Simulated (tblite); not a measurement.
## C₅H₁₂AlN: geometry relaxation

The run: geometry relaxation of C₅H₁₂AlN, SMILES CC#[N+][AlH2-][CH](C)C. Method and program: GFN2-xTB geometry optimisation, gas phase (tblite 0.8.0).

It belongs to a series of runs on one base structure; here: Ge replaced by C.

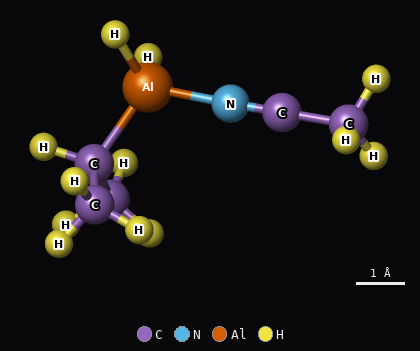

**Figure 1.** The starting structure (ball-and-stick view, seen at a tilt). Sticks mark near contacts.

**Key numbers**

```json
{"quantity": "outcome", "value": "converged"}
{"quantity": "total energy", "value": "−565.4016 eV"}
{"quantity": "hardware", "value": "1 CPU thread, shared host"}
{"quantity": "wall time", "value": "1.1 s"}
{"quantity": "peak memory", "value": "0.18 GiB"}
```

**The input**
```
{"job": {"kind": "relax", "xc": "GFN2-xTB", "basis": "xTB"}, "charge": 0, "multiplicity": 1}
C      3.784400     0.019600    -0.742700
C      2.386000     0.480700    -0.507300
N      1.323900     0.830800    -0.284500
Al    -0.405000     1.444600     0.026500
C     -1.710100    -0.005400     0.294700
C     -2.065100    -0.574000    -1.071400
C     -1.339100    -1.052800     1.297100
H      3.864500    -0.588800    -1.647300
H      4.476300     0.888100    -0.879800
H      4.121700    -0.474800     0.189800
H     -0.900600     2.300700    -1.234900
H     -0.445400     2.460000     1.270000
H     -2.655100     0.477000     0.683800
H     -1.982900     0.264900    -1.781100
H     -1.360500    -1.399200    -1.332800
H     -3.100600    -0.951900    -0.968000
H     -1.256700    -0.661600     2.340400
H     -0.512400    -1.705200     0.995800
H     -2.233100    -1.743300     1.359400
```

The first line tells a small driver script what to run in tblite; the rest is the geometry in Å.

Run as:
```bash
OMP_NUM_THREADS=1 python <driver script> task.json out
```

**Log**
```
step      E/eV     max force
  0    -564.53699    3.797
  1    -564.75143    5.301
  2    -565.03684    1.732
  3    -565.13719    0.856
  4    -565.20414    0.614
  5    -565.23636    0.515
  6    -565.26663    0.352
  7    -565.28304    0.261
  8    -565.29773    0.261
  9    -565.30738    0.259
 10    -565.31653    0.271
 11    -565.32517    0.243
 12    -565.33420    0.244
 13    -565.34320    0.227
 14    -565.35065    0.178
 15    -565.35617    0.181
 16    -565.36038    0.152
 17    -565.36344    0.146
 18    -565.36541    0.086
 19    -565.36663    0.104
 20    -565.36776    0.088
 21    -565.36922    0.101
 22    -565.37078    0.091
 23    -565.37198    0.069
 24    -565.37276    0.067
 25    -565.37340    0.059
 26    -565.37406    0.057
 27    -565.37471    0.062
 28    -565.37529    0.058
 29    -565.37590    0.061
 30    -565.37670    0.078
 31    -565.37771    0.082
 32    -565.37879    0.082
 33    -565.37984    0.074
 34    -565.38098    0.084
 35    -565.38240    0.097
 36    -565.38405    0.088
 37    -565.38544    0.084
 38    -565.38656    0.079
 39    -565.38789    0.093
 40    -565.38946    0.116
 41    -565.39083    0.106
 42    -565.39169    0.076
 43    -565.39228    0.089
 44    -565.39277    0.066
 45    -565.39363    0.065
 46    -565.39422    0.068
 47    -565.39498    0.053
 48    -565.39552    0.054
 49    -565.39605    0.061
 50    -565.39655    0.057
 51    -565.39695    0.063
 52    -565.39740    0.050
 53    -565.39780    0.043
 54    -565.39805    0.046
 55    -565.39827    0.039
 56    -565.39850    0.038
 57    -565.39869    0.031
 58    -565.39882    0.030
 59    -565.39890    0.023
 60    -565.39899    0.033
 61    -565.39914    0.048
 62    -565.39931    0.046
 63    -565.39945    0.027
 64    -565.39953    0.027
 65    -565.39961    0.025
 66    -565.39970    0.032
 67    -565.39981    0.028
 68    -565.39990    0.030
 69    -565.40000    0.027
 70    -565.40011    0.033
 71    -565.40024    0.035
 72    -565.40034    0.021
 73    -565.40041    0.020
 74    -565.40046    0.021
 75    -565.40053    0.028
 76    -565.40061    0.028
 77    -565.40068    0.020
 78    -565.40072    0.015
 79    -565.40077    0.017
 80    -565.40083    0.025
 81    -565.40090    0.023
 82    -565.40096    0.019
 83    -565.40099    0.012
 84    -565.40101    0.010
 85    -565.40105    0.018
 86    -565.40109    0.030
 87    -565.40117    0.037
 88    -565.40126    0.032
 89    -565.40135    0.018
 90    -565.40142    0.019
 91    -565.40147    0.022
 92    -565.40152    0.021
 93    -565.40155    0.011
 94    -565.40156    0.009
```

**Trajectory as extended XYZ (Å, eV, eV/Å), 5 of the 95 frames kept, from step=0 to step=94**
```
19
Properties=species:S:1:pos:R:3:forces:R:3 step=0 energy=-564.53699
C     3.7844    0.0196   -0.7427   -0.8930   1.1800   0.6480
C     2.3860    0.4807   -0.5073    3.5740  -1.0590  -0.7250
N     1.3239    0.8308   -0.2845   -0.6680   0.1810   0.1760
Al   -0.4050    1.4446    0.0265   -1.8580   2.3460   0.3070
C    -1.7101   -0.0054    0.2947    0.0800   0.4840   0.2220
C    -2.0651   -0.5740   -1.0714   -0.1550  -0.5210   0.3350
C    -1.3391   -1.0528    1.2971   -1.7080  -1.6870   1.1380
H     3.8645   -0.5888   -1.6473   -0.2060  -0.1040   0.4120
H     4.4763    0.8881   -0.8798   -0.7420  -0.3930   0.0630
H     4.1217   -0.4748    0.1898   -0.2640  -0.0900  -0.6720
H    -0.9006    2.3007   -1.2349    0.5760  -0.3330  -0.0950
H    -0.4454    2.4600    1.2700    0.6150  -0.4230  -0.1250
H    -2.6551    0.4770    0.6838    0.7980  -0.0090  -0.2210
H    -1.9829    0.2649   -1.7811   -0.2740  -0.5930  -0.0750
H    -1.3605   -1.3992   -1.3328   -0.6370   0.6060  -0.0590
H    -3.1006   -0.9519   -0.9680    0.5280  -0.0380  -0.7720
H    -1.2567   -0.6616    2.3404    0.4700  -0.1530  -0.9330
H    -0.5124   -1.7052    0.9958    0.1180   0.4640   0.2460
H    -2.2331   -1.7433    1.3594    0.6480   0.1400   0.1300
19
Properties=species:S:1:pos:R:3:forces:R:3 step=24 energy=-565.37276
C     3.7065    0.0747   -0.7049   -0.0010  -0.0250   0.0010
C     2.3791    0.5367   -0.4717    0.0060  -0.0450  -0.0020
N     1.3048    0.8893   -0.2792    0.0190  -0.0140   0.0050
Al   -0.4995    1.6107    0.0454   -0.0240  -0.0370   0.0200
C    -1.7038   -0.0122    0.3096   -0.0180  -0.0390   0.0150
C    -2.0799   -0.6104   -1.0552   -0.0020   0.0240  -0.0110
C    -1.4024   -1.1296    1.3167    0.0220   0.0040   0.0170
H     3.7193   -0.5740   -1.5816   -0.0060   0.0390  -0.0090
H     4.3695    0.9253   -0.8690   -0.0170  -0.0330   0.0060
H     4.0473   -0.4949    0.1603    0.0130   0.0340   0.0080
H    -0.6293    2.3305   -1.3384   -0.0060   0.0030  -0.0040
H    -0.1102    2.4834    1.2790    0.0030   0.0090   0.0070
H    -2.6300    0.4756    0.6865    0.0040   0.0260  -0.0040
H    -2.0804    0.1798   -1.8098   -0.0510   0.0020  -0.0430
H    -1.3557   -1.3642   -1.3647    0.0150   0.0320   0.0260
H    -3.0681   -1.0742   -1.0389    0.0290  -0.0280  -0.0240
H    -1.1982   -0.7089    2.2999    0.0100   0.0150   0.0240
H    -0.5312   -1.7116    1.0146    0.0010   0.0210  -0.0350
H    -2.2476   -1.8167    1.4093    0.0030   0.0120  -0.0010
19
Properties=species:S:1:pos:R:3:forces:R:3 step=47 energy=-565.39498
C     3.6859    0.0517   -0.6930    0.0060   0.0080  -0.0030
C     2.3410    0.4250   -0.4096   -0.0300   0.0150  -0.0040
N     1.2541    0.7100   -0.1821   -0.0160  -0.0220   0.0010
Al   -0.5097    1.6005    0.0638    0.0120   0.0420  -0.0100
C    -1.7935    0.0393    0.3002   -0.0120  -0.0280  -0.0180
C    -2.0833   -0.5954   -1.0689   -0.0010   0.0030  -0.0390
C    -1.3847   -1.0559    1.2952    0.0070  -0.0080   0.0300
H     3.7116   -0.5671   -1.5893   -0.0050  -0.0200  -0.0130
H     4.2857    0.9459   -0.8570    0.0060   0.0400  -0.0050
H     4.0986   -0.5064    0.1465   -0.0110  -0.0210   0.0210
H    -0.5448    2.3231   -1.3289    0.0270  -0.0300   0.0260
H    -0.0312    2.4530    1.2866   -0.0210  -0.0270  -0.0130
H    -2.7639    0.4342    0.6613    0.0300   0.0270   0.0250
H    -2.3389    0.1767   -1.7961   -0.0130   0.0240  -0.0040
H    -1.1994   -1.1169   -1.4390   -0.0140  -0.0100  -0.0070
H    -2.9081   -1.3103   -1.0218    0.0190   0.0000  -0.0030
H    -1.1098   -0.6245    2.2566   -0.0090   0.0430   0.0300
H    -0.5217   -1.6074    0.9205   -0.0010  -0.0160   0.0010
H    -2.1979   -1.7663    1.4625    0.0230  -0.0200  -0.0130
19
Properties=species:S:1:pos:R:3:forces:R:3 step=70 energy=-565.40011
C     3.6693    0.0527   -0.6915    0.0040   0.0030  -0.0010
C     2.3144    0.3807   -0.3994    0.0120  -0.0010   0.0010
N     1.2214    0.6258   -0.1571    0.0070  -0.0140   0.0070
Al   -0.5010    1.5870    0.0658   -0.0060  -0.0070   0.0030
C    -1.8096    0.0497    0.2916    0.0000   0.0200  -0.0260
C    -2.0945   -0.5866   -1.0786   -0.0090  -0.0030  -0.0050
C    -1.3663   -1.0293    1.2920   -0.0100   0.0090  -0.0050
H     3.7131   -0.5596   -1.5922   -0.0070   0.0040  -0.0040
H     4.2359    0.9703   -0.8498    0.0060  -0.0030   0.0000
H     4.1001   -0.5007    0.1430    0.0000   0.0060   0.0030
H    -0.4356    2.2895   -1.3330    0.0040   0.0090   0.0000
H    -0.0465    2.4228    1.3053    0.0020   0.0070  -0.0080
H    -2.7800    0.4312    0.6649    0.0110  -0.0170  -0.0060
H    -2.4316    0.1742   -1.7849    0.0020   0.0000   0.0180
H    -1.1888   -1.0377   -1.4882   -0.0040   0.0070   0.0180
H    -2.8600   -1.3628   -1.0156   -0.0160  -0.0040  -0.0040
H    -1.1133   -0.5768    2.2507    0.0010   0.0050   0.0080
H    -0.4832   -1.5534    0.9244    0.0020  -0.0030   0.0030
H    -2.1534   -1.7677    1.4602    0.0020  -0.0180  -0.0020
19
Properties=species:S:1:pos:R:3:forces:R:3 step=94 energy=-565.40156
C     3.6792    0.0643   -0.6931    0.0030   0.0010  -0.0010
C     2.3252    0.3688   -0.3731    0.0060  -0.0010   0.0050
N     1.2332    0.5890   -0.1038   -0.0030  -0.0020  -0.0030
Al   -0.4888    1.5727    0.0614   -0.0030   0.0010   0.0000
C    -1.8190    0.0527    0.2849    0.0010  -0.0050   0.0040
C    -2.1224   -0.5879   -1.0789   -0.0010  -0.0020   0.0020
C    -1.3651   -1.0235    1.2844    0.0020  -0.0010   0.0010
H     3.7141   -0.5405   -1.5993   -0.0020   0.0020  -0.0010
H     4.2304    0.9904   -0.8551    0.0000   0.0020   0.0000
H     4.1328   -0.4885    0.1298    0.0030   0.0020  -0.0020
H    -0.3930    2.2651   -1.3421    0.0060  -0.0050  -0.0010
H    -0.0380    2.4226    1.2925   -0.0040   0.0020   0.0000
H    -2.7845    0.4341    0.6679    0.0000   0.0020   0.0030
H    -2.4465    0.1756   -1.7877    0.0020   0.0010  -0.0020
H    -1.2274   -1.0604   -1.4863    0.0020   0.0040  -0.0010
H    -2.9044   -1.3473   -1.0080   -0.0030   0.0000   0.0000
H    -1.1477   -0.5719    2.2525    0.0000  -0.0020  -0.0010
H    -0.4571   -1.5163    0.9335   -0.0060  -0.0060  -0.0020
H    -2.1309   -1.7898    1.4282   -0.0020   0.0080   0.0000
```

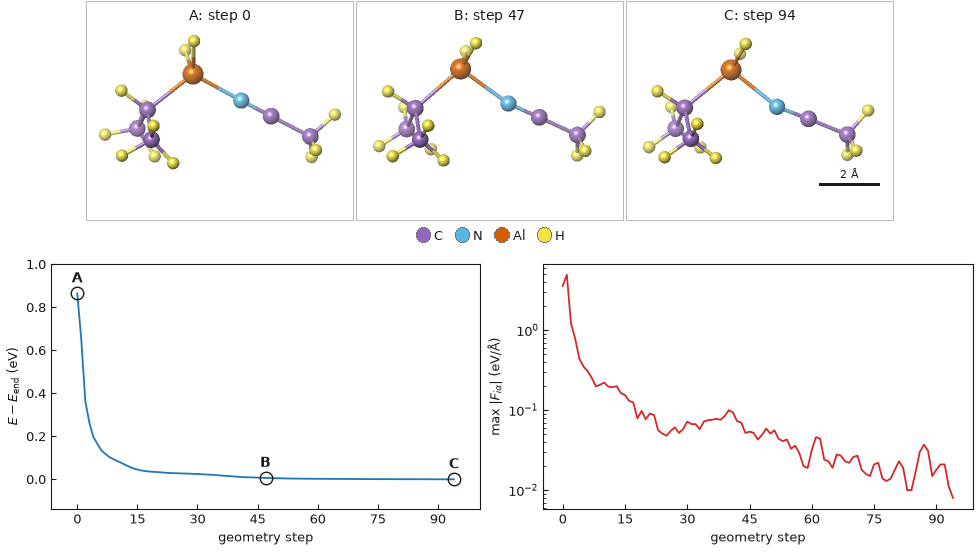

**Figure 2.** Frames of the relaxation (ball-and-stick view, seen at a tilt) above the curves, on which the letters mark them (steps are counted from 0).

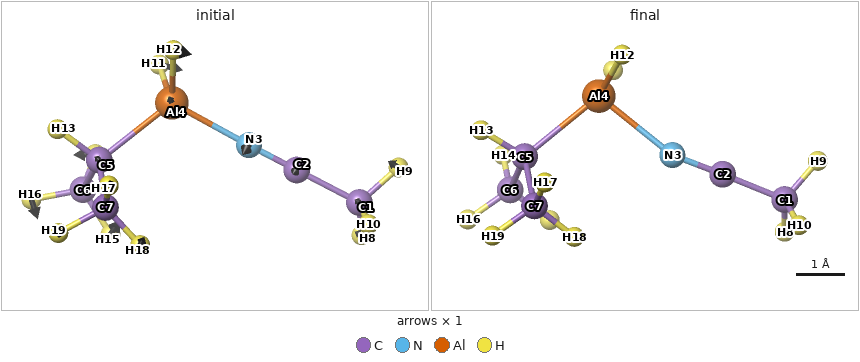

**Figure 3.** Before (left) and after (right) the relaxation, at one scale (ball-and-stick view, seen at a tilt). The black arrows give the displacements, at true length. Over 94 geometry steps the energy falls by 0.865 eV. The largest force component goes from 3.6 to 0.008 eV/Å. H11 moves most after the best rigid fit: 0.52 Å. Largest moves by element: H 0.52 Å, N 0.32 Å, C 0.19 Å, Al 0.16 Å. Distances before and after: N3–Al4 1.861 → 1.990 Å, C1–C2 1.491 → 1.424 Å, Al4–C5 1.969 → 2.032 Å, Al4–H12 1.606 → 1.562 Å. Among the angles that change: C2–N3–Al4 177.9° → 159.9°, N3–Al4–H12 111.2° → 94.9°, N3–Al4–H11 109.4° → 95.2°. (Atoms are counted from 1 in the order of the input.)

Hardware: one thread of Arm Neoverse N1. The machine was shared with other jobs.
